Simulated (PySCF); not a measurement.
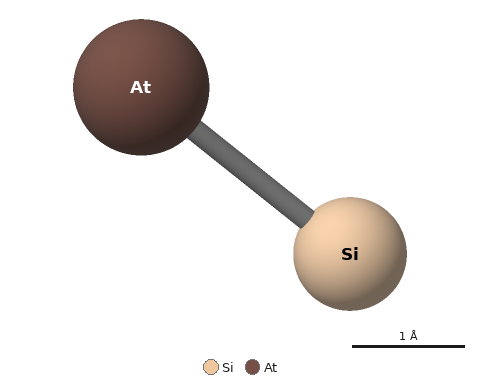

A diatomic species, drawn at its r2SCAN/def2-SVPD bond length. The species has charge +1 and is a spin singlet. Program: PySCF 2.14.0; Si def2-SVPD, At def2-SVPD with ECP60; scalar-relativistic core potentials.

Give the equilibrium distance, the harmonic wavenumber and the dissociation energy to ground-configuration atoms with BP86/def2-SVPD; HSE06/def2-SVPD; MP2/def2-SVPD; PBE/def2-SVPD; PBE0/def2-SVPD; PW91/def2-SVPD; r2SCAN/def2-SVPD.

The species is SiAt⁺.

| level | r_e (Å) | ω_e (cm⁻¹) | D_e (eV) |
| --- | --- | --- | --- |
| BP86/def2-SVPD | 2.453 | 389 | 4.27 |
| HSE06/def2-SVPD | 2.426 | 410 | 4.03 |
| MP2/def2-SVPD | 2.426 | 420 | 3.70 |
| PBE/def2-SVPD | 2.448 | 393 | 4.34 |
| PBE0/def2-SVPD | 2.420 | 414 | 4.01 |
| PW91/def2-SVPD | 2.447 | 393 | 4.36 |
| r2SCAN/def2-SVPD | 2.432 | 405 | 4.14 |
